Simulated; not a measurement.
# Run report: MoHCl$_{4}$F$_{3}$, nudged elastic band

System: MoHCl$_{4}$F$_{3}$.
Method: RHF/def2-SVP.

It belongs to a series of runs on one base structure; here: band between the two ends. Figures and captions count atoms from 1; the log counts them from 0 in places.

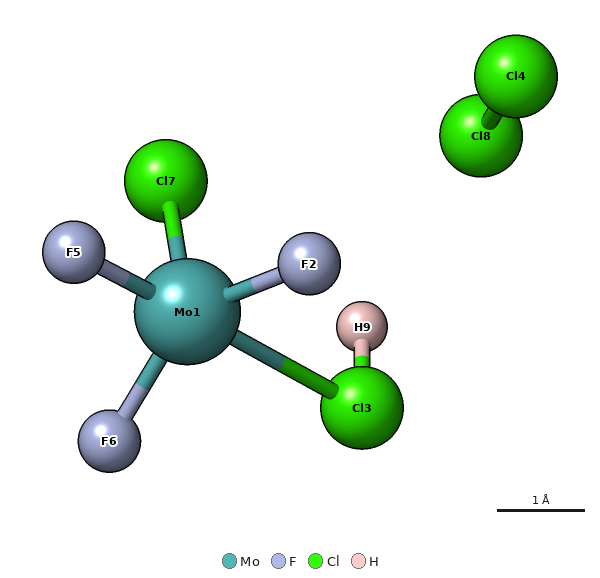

Fig. 1: The structure as given in the input (ball-and-stick view, seen at a tilt; atoms are numbered from 1 in the order of the input). Sticks mark near contacts. Bond lengths as drawn: Cl–Cl 2.02 Å, Cl–H 1.28 Å, Cl–Mo 2.31 to 2.84 Å and F–Mo 1.81 to 1.86 Å.

Key numbers

- outcome: converged
- highest image above the start: 1.240 eV
- highest image above the end: 1.628 eV
- hardware: 4 threads of Arm Neoverse V1, 24 GiB of memory available, shared host
- wall time: 9 min (CPU time 34 min)
- peak memory: 0.63 GiB

Notes

The run takes a singlet; with an open-shell metal another spin state may lie lower. Whether the highest image is a saddle point, and of what order, was not checked.

The input
```yaml
crystal:
  periodic: [false, false, false]
  atoms:
    - { symbol: Mo, position_ang: [-0.615703, -0.986972, 0.169867] }
    - { symbol: F, position_ang: [-1.258057, -0.05147, 1.576176] }
    - { symbol: Cl, position_ang: [1.904259, -0.275712, 1.269523] }
    - { symbol: Cl, position_ang: [0.662659, 3.765966, 1.178742] }
    - { symbol: F, position_ang: [-2.279127, -1.49272, -0.504737] }
    - { symbol: F, position_ang: [0.234498, -2.52981, -0.230106] }
    - { symbol: Cl, position_ang: [-0.058637, 0.551233, -1.468003] }
    - { symbol: Cl, position_ang: [2.383908, 3.53027, 0.144064] }
    - { symbol: H, position_ang: [2.135098, 0.705415, 0.478474] }
basis:
  gaussian: { orbitals: def2-SVP }
hamiltonian:
  xc: hf
neb:
  order_check: false
  images: 5
  f_tol: 0.05
  max_iterations: 60
  final_atoms:
    - { symbol: Mo, position_ang: [-0.06969187, -0.69304706, -0.27559009] }
    - { symbol: F, position_ang: [-0.14821002, -1.05327912, 2.04139959] }
    - { symbol: Cl, position_ang: [2.16492527, -0.40827208, 0.28075253] }
    - { symbol: Cl, position_ang: [0.07260239, 4.73985545, 0.6987195] }
    - { symbol: F, position_ang: [-0.90942015, 0.83031698, 0.19270432] }
    - { symbol: F, position_ang: [-0.31423759, -2.47908038, -0.30877551] }
    - { symbol: Cl, position_ang: [-0.00348053, -0.33537791, -2.5525028] }
    - { symbol: Cl, position_ang: [1.62721275, 3.57509816, 0.13915308] }
    - { symbol: H, position_ang: [0.68919775, -0.96001402, 2.39813937] }
  initial_path:
    images:
      - { positions_ang: [[-0.615703, -0.986972, 0.169867], [-1.258057, -0.05147, 1.576176], [1.904259, -0.275712, 1.269523], [0.662659, 3.765966, 1.178742], [-2.279127, -1.49272, -0.504737], [0.234498, -2.52981, -0.230106], [-0.058637, 0.551233, -1.468003], [2.383908, 3.53027, 0.144064], [2.135098, 0.705415, 0.478474]] }
      - { positions_ang: [[-0.40274651, -0.65958659, 0.10658577], [-0.8472558, -0.05990696, 1.75019699], [2.04624786, -0.15146711, 0.85856715], [0.41493643, 3.2778459, 0.80449237], [-2.10094471, -1.02276261, -0.35761473], [0.19053396, -2.27723126, -0.17946645], [-0.01363743, 0.39202168, -1.75467949], [2.13495105, 2.96247832, 0.39709059], [1.68681316, 0.75480864, 0.98882779]] }
      - { positions_ang: [[-0.18979003, -0.33220118, 0.04330453], [-0.43645461, -0.06834393, 1.92421798], [2.18823671, -0.02722221, 0.44761131], [0.16721386, 2.7897258, 0.43024275], [-1.92276242, -0.55280523, -0.21049245], [0.14656992, -2.02465253, -0.1288269], [0.03136213, 0.23281036, -2.04135597], [1.88599411, 2.39468665, 0.65011717], [1.23852832, 0.80420227, 1.49918158]] }
      - { positions_ang: [[0.02316646, -0.00481578, -0.0199767], [-0.02565341, -0.07678089, 2.09823897], [2.33022557, 0.09702268, 0.03665546], [-0.0805087, 2.3016057, 0.05599312], [-1.74458013, -0.08284784, -0.06337018], [0.10260587, -1.77207379, -0.07818735], [0.0763617, 0.07359904, -2.32803246], [1.63703716, 1.82689497, 0.90314376], [0.79024348, 0.85359591, 2.00953538]] }
      - { positions_ang: [[-0.00778632, -0.23422621, -0.10518116], [-0.06650561, -0.4022803, 2.07929251], [2.27512547, -0.07140891, 0.11802115], [-0.02947167, 3.11435562, 0.27023525], [-1.46619347, 0.22154043, 0.02198799], [-0.03634195, -2.00774266, -0.15505007], [0.04974762, -0.06272661, -2.40285591], [1.63376236, 2.40962937, 0.6484802], [0.75656157, 0.24905927, 2.13907004]] }
      - { positions_ang: [[-0.03873909, -0.46363664, -0.19038562], [-0.10735782, -0.72777971, 2.06034605], [2.22002537, -0.2398405, 0.19938684], [0.02156536, 3.92710553, 0.48447737], [-1.18780681, 0.52592871, 0.10734615], [-0.17528977, -2.24341152, -0.23191279], [0.02313355, -0.19905226, -2.47767935], [1.63048756, 2.99236376, 0.39381664], [0.72287966, -0.35547738, 2.26860471]] }
      - { positions_ang: [[-0.06969187, -0.69304706, -0.27559009], [-0.14821002, -1.05327912, 2.04139959], [2.16492527, -0.40827208, 0.28075253], [0.07260239, 4.73985545, 0.6987195], [-0.90942015, 0.83031698, 0.19270432], [-0.31423759, -2.47908038, -0.30877551], [-0.00348053, -0.33537791, -2.5525028], [1.62721275, 3.57509816, 0.13915308], [0.68919775, -0.96001402, 2.39813937]] }
```

Launch command:
```bash
dft run input.yaml --threads 4 --pin off --max-ram 5120MiB --backend cpu --events-out ev --progress --plain --runs-dir out
```

Output
```
Engine: dft, aarch64-unknown-linux-gnu
Functional definition: HF
  exchange = exact_x
  correlation = 0
1519 factors; integrals over basis functions are off by at most 2.0e-4 eV
mean field evaluation 1: about -59958.4303 eV, gradient 5.4e1 eV
mean field evaluation 2: about -59958.7537 eV, gradient 5.4e1 eV
mean field evaluation 4: about -59964.7334 eV, gradient 4.3e0 eV
mean field evaluation 8: about -59964.8282 eV, gradient 1.6e-1 eV
mean field evaluation 16: about -59955.9161 eV, gradient 3.4e1 eV
mean field evaluation 32: about -59933.3965 eV, gradient 7.1e1 eV
mean field -59964.82859182 eV, -2203.6668051288 hartree, gradient 1.6e-5 eV, S^2 0.000000; 0 other end points of the search recorded, 0 dependent functions left out
the calculation of the forces begins
reference -59964.82859182 eV, -2203.6668051288 hartree; 55, 55 occupied and 95, 95 virtual orbitals, 1519 factors
1523 factors; integrals over basis functions are off by at most 1.2e-3 eV
mean field evaluation 64: about -59965.1989 eV, gradient 4.7e-1 eV
mean field evaluation 96: about -59961.9813 eV, gradient 1.4e0 eV
mean field -59965.21688158 eV, -2203.6810745142 hartree, gradient 2.0e-5 eV, S^2 0.000000; 0 other end points of the search recorded, 0 dependent functions left out
[... from here on the field's lines of each further geometry are left out, up to the last ...]
NEB iter   1: max|band force component| = 2.262e1 eV/Å  barrier→ = 10.3048 eV  barrier← = 10.6931 eV  Δτ_max = 0.2000 Å  (1578 SCF iters)
NEB iter   2: max|band force component| = 6.741e0 eV/Å  barrier→ = 5.0178 eV  barrier← = 5.4061 eV  Δτ_max = 0.2000 Å  (439 SCF iters)
NEB iter   3: max|band force component| = 4.418e0 eV/Å  barrier→ = 2.9942 eV  barrier← = 3.3825 eV  Δτ_max = 0.1995 Å  (452 SCF iters)
NEB iter   4: max|band force component| = 3.239e0 eV/Å  barrier→ = 1.9496 eV  barrier← = 2.3379 eV  Δτ_max = 0.2000 Å  (437 SCF iters)
NEB iter   5: max|band force component| = 1.879e0 eV/Å  barrier→ = 1.3415 eV  barrier← = 1.7298 eV  Δτ_max = 0.1980 Å  (404 SCF iters)
NEB iter   6: max|band force component| = 3.051e0 eV/Å  barrier→ = 1.0233 eV  barrier← = 1.4116 eV  Δτ_max = 0.0999 Å  (414 SCF iters)
NEB iter   7: max|band force component| = 1.380e0 eV/Å  barrier→ = 0.8664 eV  barrier← = 1.2547 eV  Δτ_max = 0.1999 Å  (429 SCF iters)
NEB iter   8: max|band force component| = 1.029e0 eV/Å  barrier→ = 0.7346 eV  barrier← = 1.1229 eV  Δτ_max = 0.2000 Å  (423 SCF iters)
NEB iter   9: max|band force component| = 4.368e0 eV/Å  barrier→ = 1.1694 eV  barrier← = 1.5577 eV  Δτ_max = 0.1024 Å  (406 SCF iters)
NEB iter  10: max|band force component| = 1.673e0 eV/Å  barrier→ = 0.7655 eV  barrier← = 1.1537 eV  Δτ_max = 0.2000 Å  (415 SCF iters)
NEB iter  11: max|band force component| = 2.126e0 eV/Å  barrier→ = 1.1439 eV  barrier← = 1.5322 eV  Δτ_max = 0.0999 Å  (417 SCF iters)
NEB iter  12: max|band force component| = 8.415e-1 eV/Å  barrier→ = 0.8685 eV  barrier← = 1.2568 eV  Δτ_max = 0.1992 Å  (412 SCF iters)
NEB iter  13: max|band force component| = 1.420e0 eV/Å  barrier→ = 0.6660 eV  barrier← = 1.0543 eV  Δτ_max = 0.0999 Å  (416 SCF iters)
NEB iter  14: max|band force component| = 3.020e-1 eV/Å  barrier→ = 0.5622 eV  barrier← = 0.9505 eV  CI = image 3  Δτ_max = 0.1998 Å  (400 SCF iters)
NEB iter  15: max|band force component| = 4.845e-1 eV/Å  barrier→ = 0.6215 eV  barrier← = 1.0098 eV  CI = image 3  Δτ_max = 0.1008 Å  (406 SCF iters)
NEB iter  16: max|band force component| = 5.628e-1 eV/Å  barrier→ = 0.6707 eV  barrier← = 1.0590 eV  CI = image 3  Δτ_max = 0.2000 Å  (408 SCF iters)
NEB iter  17: max|band force component| = 7.466e-1 eV/Å  barrier→ = 0.8792 eV  barrier← = 1.2675 eV  CI = image 3  Δτ_max = 0.2000 Å  (394 SCF iters)
NEB iter  18: max|band force component| = 9.106e-1 eV/Å  barrier→ = 0.8990 eV  barrier← = 1.2873 eV  CI = image 3  Δτ_max = 0.2000 Å  (399 SCF iters)
NEB iter  19: max|band force component| = 1.482e0 eV/Å  barrier→ = 1.0827 eV  barrier← = 1.4710 eV  CI = image 3  Δτ_max = 0.1997 Å  (399 SCF iters)
NEB iter  20: max|band force component| = 9.788e-1 eV/Å  barrier→ = 1.2392 eV  barrier← = 1.6275 eV  CI = image 3  Δτ_max = 0.2000 Å  (409 SCF iters)
NEB iter  21: max|band force component| = 6.592e-1 eV/Å  barrier→ = 1.2958 eV  barrier← = 1.6841 eV  CI = image 3  Δτ_max = 0.0999 Å  (399 SCF iters)
NEB iter  22: max|band force component| = 6.775e-1 eV/Å  barrier→ = 1.3066 eV  barrier← = 1.6949 eV  CI = image 3  Δτ_max = 0.0506 Å  (402 SCF iters)
NEB iter  23: max|band force component| = 4.884e-1 eV/Å  barrier→ = 1.3017 eV  barrier← = 1.6900 eV  CI = image 3  Δτ_max = 0.0500 Å  (411 SCF iters)
NEB iter  24: max|band force component| = 1.974e-1 eV/Å  barrier→ = 1.2621 eV  barrier← = 1.6504 eV  CI = image 3  Δτ_max = 0.0607 Å  (396 SCF iters)
NEB iter  25: max|band force component| = 1.797e-1 eV/Å  barrier→ = 1.2478 eV  barrier← = 1.6361 eV  CI = image 3  Δτ_max = 0.0988 Å  (393 SCF iters)
NEB iter  26: max|band force component| = 2.716e-1 eV/Å  barrier→ = 1.2430 eV  barrier← = 1.6313 eV  CI = image 3  Δτ_max = 0.0503 Å  (394 SCF iters)
NEB iter  27: max|band force component| = 6.208e-2 eV/Å  barrier→ = 1.2411 eV  barrier← = 1.6293 eV  CI = image 3  Δτ_max = 0.0466 Å  (391 SCF iters)
NEB iter  28: max|band force component| = 6.609e-2 eV/Å  barrier→ = 1.2405 eV  barrier← = 1.6288 eV  CI = image 3  Δτ_max = 0.0233 Å  (386 SCF iters)
NEB iter  29: max|band force component| = 6.883e-2 eV/Å  barrier→ = 1.2399 eV  barrier← = 1.6282 eV  CI = image 3  Δτ_max = 0.0116 Å  (394 SCF iters)
the calculation of the forces begins
reference -59965.21118206 eV, -2203.6808650606 hartree; 55, 55 occupied and 95, 95 virtual orbitals, 1523 factors
1519 factors; integrals over basis functions are off by at most 1.5e-3 eV
mean field evaluation 2656: about -59963.5758 eV, gradient 8.1e-1 eV
mean field evaluation 2688: about -59962.4013 eV, gradient 5.0e-1 eV
mean field evaluation 2720: about -59962.3974 eV, gradient 1.9e-1 eV
mean field evaluation 2752: about -59963.2405 eV, gradient 1.3e0 eV
mean field evaluation 2784: about -59946.6698 eV, gradient 2.6e1 eV
mean field evaluation 2816: about -59948.6831 eV, gradient 2.7e1 eV
mean field evaluation 2848: about -59962.4171 eV, gradient 6.0e-1 eV
mean field evaluation 2880: about -59963.5758 eV, gradient 3.0e-1 eV
mean field -59963.58877668 eV, -2203.6212427627 hartree, gradient 2.4e-5 eV, S^2 0.000000; 1 other end points of the search recorded, 0 dependent functions left out
the calculation of the forces begins
reference -59963.58877668 eV, -2203.6212427627 hartree; 55, 55 occupied and 95, 95 virtual orbitals, 1519 factors
NEB iter  30: max|band force component| = 3.997e-2 eV/Å  barrier→ = 1.2398 eV  barrier← = 1.6281 eV  CI = image 3  Δτ_max = 0.0000 Å  (1555 SCF iters)
```

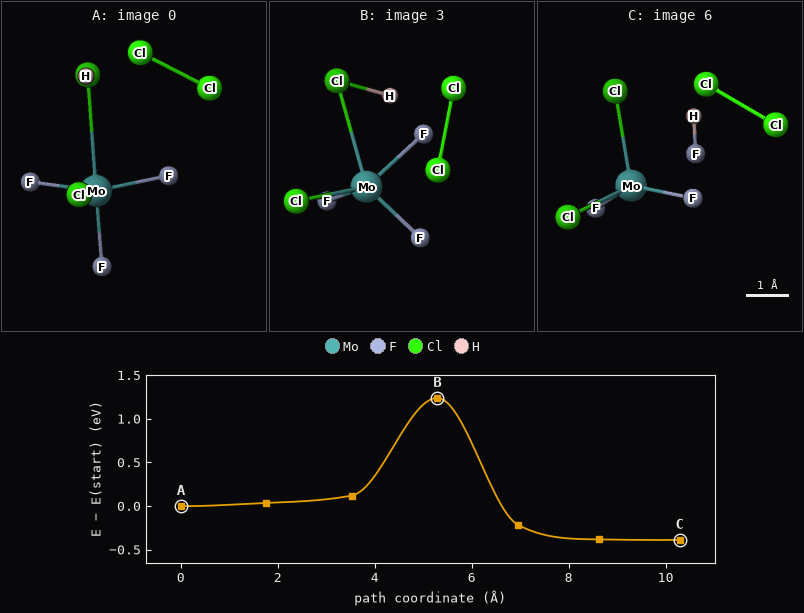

Fig. 2: Images of the last band (counted from 0; ball-and-stick, seen at a tilt) above the energy along the path; the line is a cubic interpolation that uses the forces. The highest image is number 3, 1.240 eV above the start and 1.628 eV above the end (the climbing image); the end lies 0.388 eV below the start. The path is 10.29 Å long. The band converged in 30 iterations.

```
Total energy: -59963.58877668 eV, -2203.6212427627 hartree
Atom 0 at    -0.192255    -0.252046    -0.180124 Å, force    -0.000341     0.017202     0.006433 eV/Å
Atom 1 at     0.155164    -0.047242     1.829984 Å, force     0.002838    -0.009428    -0.007375 eV/Å
Atom 2 at     2.358888    -0.393006     0.562185 Å, force     0.011059    -0.000499    -0.009726 eV/Å
Atom 3 at    -0.228007     2.773261    -0.041270 Å, force     0.003307    -0.009506    -0.000549 eV/Å
Atom 4 at    -1.901077     0.118164     0.271801 Å, force    -0.003538    -0.016079    -0.000351 eV/Å
Atom 5 at    -0.311221    -2.101505    -0.212930 Å, force    -0.012857     0.008321     0.011278 eV/Å
Atom 6 at     0.516394     0.021621    -2.317726 Å, force     0.006536    -0.000930    -0.016119 eV/Å
Atom 7 at     1.349802     3.330120     1.091070 Å, force     0.001499     0.004458     0.005034 eV/Å
Atom 8 at     1.361209    -0.233166     1.611009 Å, force    -0.008502     0.006461     0.011374 eV/Å
Dipole moment:     0.202204     0.862955     0.018788 e Å
this run last wrote the band of iteration 30 to [file]
```

The last band as extended XYZ (Å, eV, eV/Å)
```
9
Properties=species:S:1:pos:R:3:forces:R:3 image=0 energy=-59964.82859
Mo   -0.6157   -0.9870    0.1699    0.0037   0.0286  -0.0194
F    -1.2581   -0.0515    1.5762   -0.0037  -0.0022   0.0013
Cl    1.9043   -0.2757    1.2695    0.0166  -0.0089   0.0159
Cl    0.6627    3.7660    1.1787    0.0131  -0.0013  -0.0087
F    -2.2791   -1.4927   -0.5047    0.0024  -0.0040   0.0111
F     0.2345   -2.5298   -0.2301    0.0059  -0.0039   0.0009
Cl   -0.0586    0.5512   -1.4680   -0.0053  -0.0016  -0.0071
Cl    2.3839    3.5303    0.1441   -0.0125   0.0023   0.0094
H     2.1351    0.7054    0.4785   -0.0202  -0.0090  -0.0034
9
Properties=species:S:1:pos:R:3:forces:R:3 image=1 energy=-59964.79276
Mo   -0.5199   -0.8862    0.1048    0.0101  -0.0078   0.0107
F    -0.6860    0.2798    1.4793   -0.0148   0.0050  -0.0004
Cl    2.2567   -0.6717    0.9188   -0.0056   0.0117   0.0027
Cl    0.0504    3.7346    0.5274   -0.0185   0.0102  -0.0008
F    -2.3459   -1.0472   -0.2350   -0.0096  -0.0135  -0.0065
F    -0.0150   -2.5852   -0.2491    0.0035  -0.0074  -0.0002
Cl    0.0430    0.3539   -1.7563   -0.0015   0.0065  -0.0005
Cl    2.0081    3.4316    0.9176    0.0376  -0.0055   0.0079
H     2.3176    0.6065    0.9065   -0.0011   0.0008  -0.0130
9
Properties=species:S:1:pos:R:3:forces:R:3 image=2 energy=-59964.70807
Mo   -0.3539   -0.6901    0.0274   -0.0250  -0.0269   0.0341
F    -0.1156    0.4033    1.4648   -0.0339   0.0358  -0.0374
Cl    2.4574   -0.9054    0.7526    0.0166  -0.0544   0.0156
Cl   -0.4014    3.4658    0.0772   -0.0104   0.0638   0.0097
F    -2.1770   -0.3219   -0.0542   -0.0214  -0.0280  -0.0331
F    -0.2623   -2.4557   -0.3428    0.0066  -0.0394  -0.0147
Cl    0.2973    0.2357   -1.9786   -0.0132   0.0201   0.0248
Cl    1.3937    3.5153    1.0019    0.0112   0.0141  -0.0010
H     2.2707   -0.0309    1.6657    0.0696   0.0150   0.0021
9
Properties=species:S:1:pos:R:3:forces:R:3 image=3 energy=-59963.58878
Mo   -0.1923   -0.2520   -0.1801   -0.0003   0.0172   0.0064
F     0.1552   -0.0472    1.8300    0.0028  -0.0094  -0.0074
Cl    2.3589   -0.3930    0.5622    0.0111  -0.0005  -0.0097
Cl   -0.2280    2.7733   -0.0413    0.0033  -0.0095  -0.0005
F    -1.9011    0.1182    0.2718   -0.0035  -0.0161  -0.0004
F    -0.3112   -2.1015   -0.2129   -0.0129   0.0083   0.0113
Cl    0.5164    0.0216   -2.3177    0.0065  -0.0009  -0.0161
Cl    1.3498    3.3301    1.0911    0.0015   0.0045   0.0050
H     1.3612   -0.2332    1.6110   -0.0085   0.0065   0.0114
9
Properties=species:S:1:pos:R:3:forces:R:3 image=4 energy=-59965.04438
Mo   -0.1298   -0.5829   -0.2690    0.0190  -0.0801  -0.0459
F     0.0146   -0.5547    2.0647   -0.0711  -0.1482   0.0667
Cl    2.1109   -0.0946    0.1984   -0.0405   0.1094  -0.0906
Cl    0.0981    3.2939   -0.0511    0.0570   0.1319  -0.0001
F    -1.4305    0.6207    0.0587    0.1256   0.0884  -0.0572
F    -0.0801   -2.3793   -0.1915    0.0917  -0.0844   0.0075
Cl   -0.0494   -0.2656   -2.5495   -0.1415  -0.0748  -0.0501
Cl    1.6661    3.5390    1.1967    0.0283   0.0707   0.0263
H     0.9091   -0.3603    2.1566   -0.0685  -0.0130   0.1434
9
Properties=species:S:1:pos:R:3:forces:R:3 image=5 energy=-59965.21118
Mo   -0.0778   -0.7354   -0.4002    0.0012  -0.0026  -0.0019
F    -0.0230   -0.5437    1.9340   -0.0005   0.0001  -0.0015
Cl    2.1830   -0.3499   -0.0565    0.0012  -0.0023  -0.0034
Cl   -0.1200    4.2708    0.7389   -0.0037   0.0123   0.0092
F    -0.9011    0.8603   -0.2527    0.0067   0.0024  -0.0039
F    -0.3128   -2.4797   -0.0106   -0.0022  -0.0012   0.0028
Cl   -0.1433   -0.8997   -2.6994   -0.0011  -0.0084  -0.0019
Cl    1.6753    3.4436    1.1540   -0.0011  -0.0011  -0.0003
H     0.8286   -0.3500    2.2064   -0.0004   0.0007   0.0008
9
Properties=species:S:1:pos:R:3:forces:R:3 image=6 energy=-59965.21688
Mo   -0.0697   -0.6930   -0.2756   -0.0071  -0.0017   0.0118
F    -0.1482   -1.0533    2.0414    0.0167   0.0009   0.0031
Cl    2.1649   -0.4083    0.2808   -0.0003   0.0005  -0.0023
Cl    0.0726    4.7399    0.6987    0.0263  -0.0183  -0.0097
F    -0.9094    0.8303    0.1927    0.0041  -0.0057  -0.0022
F    -0.3142   -2.4791   -0.3088    0.0025   0.0076  -0.0013
Cl   -0.0035   -0.3354   -2.5525    0.0019   0.0000   0.0009
Cl    1.6272    3.5751    0.1392   -0.0262   0.0190   0.0085
H     0.6892   -0.9600    2.3981   -0.0178  -0.0024  -0.0089
```
